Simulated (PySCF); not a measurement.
**NMR shielding calculation of C2H10OSi2**

C2H10OSi2, computed with GIAO PBE0/pcSseg-1 NMR shielding, non-relativistic, IEF-PCM dichloromethane (PySCF 2.14.0).

The geometry comes from this level: PBE0-D3(BJ)/def2-SVP. It belongs to a series of runs on one base structure; here: solvent dichloromethane. Figures and captions count atoms from 1; the log counts them from 0 in places.

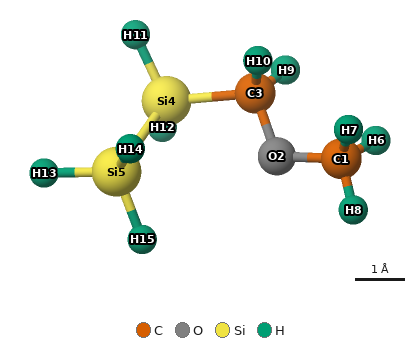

The input geometry (ball-and-stick view, seen at a tilt; atoms are numbered from 1 in the order of the input). Bond lengths as drawn: C–H 1.10 to 1.11 Å, C–O 1.39 to 1.40 Å, C–Si 1.90 Å, H–Si 1.49 to 1.50 Å and Si–Si 2.34 Å.

## Input
```
{"job": {"kind": "nmr", "xc": "PBE0", "basis": "pcSseg-1", "solvent": "dichloromethane", "pop": false}, "charge": 0, "multiplicity": 1}
C     -1.911709     1.512009    -0.129798
O     -0.991514     0.475086    -0.279128
C     -0.592832    -0.107512     0.932926
Si     0.674907    -1.458964     0.502297
Si     2.124253    -0.521920    -1.079853
H     -2.851195     1.163905     0.343391
H     -1.505038     2.337855     0.487139
H     -2.146401     1.903729    -1.129518
H     -1.456982    -0.524497     1.491341
H     -0.116785     0.639540     1.604042
H      1.402900    -1.862774     1.747553
H     -0.007793    -2.668908    -0.052588
H      3.299930    -1.414749    -1.328410
H      2.631269     0.789353    -0.566305
H      1.416795    -0.294067    -2.374764
```

The first line tells a small driver script what to run in PySCF; the rest is the geometry in Å.

Launch command:
```bash
OMP_NUM_THREADS=1 python <driver script> task.json out
```

## Log
```
coarse grid: 12712 points
cycle   1  E = -735.8590242033  dE =  9.230e-02  |g| = 4.826e-01  |ddm| = 3.218e+00
cycle   2  E = -735.8168328853  dE =  4.219e-02  |g| = 6.896e-01  |ddm| = 1.044e+00
cycle   3  E = -735.9026395725  dE = -8.581e-02  |g| = 5.276e-02  |ddm| = 6.871e-01
cycle   4  E = -735.9030655484  dE = -4.260e-04  |g| = 1.621e-02  |ddm| = 3.719e-02
cycle   5  E = -735.9031223749  dE = -5.683e-05  |g| = 5.806e-03  |ddm| = 1.694e-02
cycle   6  E = -735.9031303639  dE = -7.989e-06  |g| = 7.168e-04  |ddm| = 5.545e-03
final grid: 111200 points
cycle   7  E = -735.9421613222  dE = -1.517e-05  |g| = 9.797e-03  |ddm| = 1.745e-02
cycle   8  E = -735.9421460608  dE =  1.526e-05  |g| = 1.355e-02  |ddm| = 1.340e-02
cycle   9  E = -735.9421789579  dE = -3.290e-05  |g| = 9.845e-04  |ddm| = 8.078e-03
cycle  10  E = -735.9421791622  dE = -2.044e-07  |g| = 1.416e-04  |ddm| = 1.018e-03
cycle  11  E = -735.9421791665  dE = -4.229e-09  |g| = 4.113e-05  |ddm| = 1.675e-04
cycle  12  E = -735.9421791668  dE = -3.542e-10  |g| = 1.375e-05  |ddm| = 4.443e-05
```

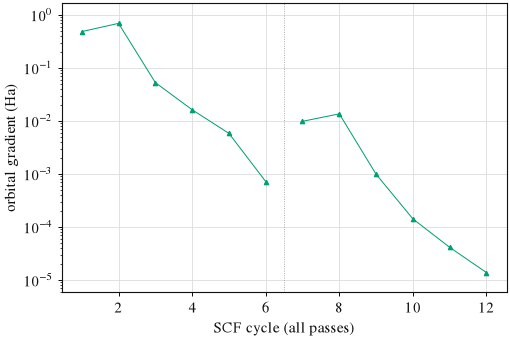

Convergence of the self-consistent field: orbital gradient against the SCF cycle. The dotted line marks the change from a coarse to the final integration grid. The first 6 cycles use a coarse grid, the final grid takes over at cycle 7, and the field converges after 12 cycles in all.

```
converged SCF energy = -735.9421791668

GIAO shielding tensors (ppm)
atom      isotropic    diamagn.    paramagn.     s11        s22        s33       span
  0 C      121.296     243.257    -121.961     89.515     90.628    183.746     94.231
  1 O      329.527     399.959     -70.432    313.926    328.148    346.508     32.581
  2 C      124.941     250.986    -126.046     88.390    100.537    185.896     97.506
  3 Si     418.264     880.371    -462.107    383.263    407.771    463.757     80.494
  4 Si     459.013     879.980    -420.967    453.020    459.051    464.967     11.948
  5 H       28.005      28.181      -0.176     24.216     25.484     34.315     10.099
  6 H       28.109      28.958      -0.848     24.208     25.933     34.187      9.978
  7 H       27.504      28.625      -1.122     23.389     24.890     34.233     10.844
  8 H       27.749      30.532      -2.784     24.058     26.819     32.370      8.312
  9 H       28.129      31.689      -3.561     24.554     27.153     32.679      8.124
 10 H       27.419      28.722      -1.303     24.305     25.203     32.750      8.445
 11 H       27.326      28.948      -1.622     24.005     25.430     32.542      8.537
 12 H       27.911      28.217      -0.305     24.808     25.322     33.605      8.796
 13 H       27.863      29.371      -1.507     24.726     26.149     32.714      7.988
 14 H       27.754      29.461      -1.708     24.273     26.499     32.489      8.216
```

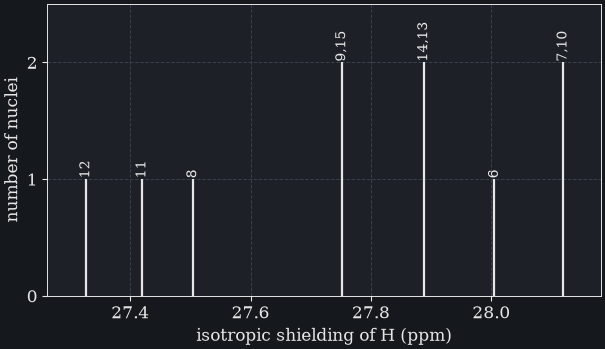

Isotropic shieldings of the hydrogen nuclei in this fixed geometry, labelled by atom number; shielding grows to the right, so chemical shift grows to the left. The least shielded is H12 (27.3 ppm), the most shielded H10 (28.1 ppm).

## Results in brief

- outcome: converged
- total energy: −735.942179 hartree
- HOMO: −7.53 eV
- LUMO: 0.44 eV
- dipole moment: 2.26 D
- isotropic shielding, C: 121.3 to 124.9 ppm
- isotropic shielding, O: 329.5 ppm
- isotropic shielding, Si: 418.3 to 459.0 ppm
- isotropic shielding, H: 27.3 to 28.1 ppm
- hardware: 1 CPU thread, shared host
- wall time: 41 s
- peak memory: 0.89 GiB

Hardware: one thread of Intel Xeon at 2.5 GHz. The machine was shared with other jobs.
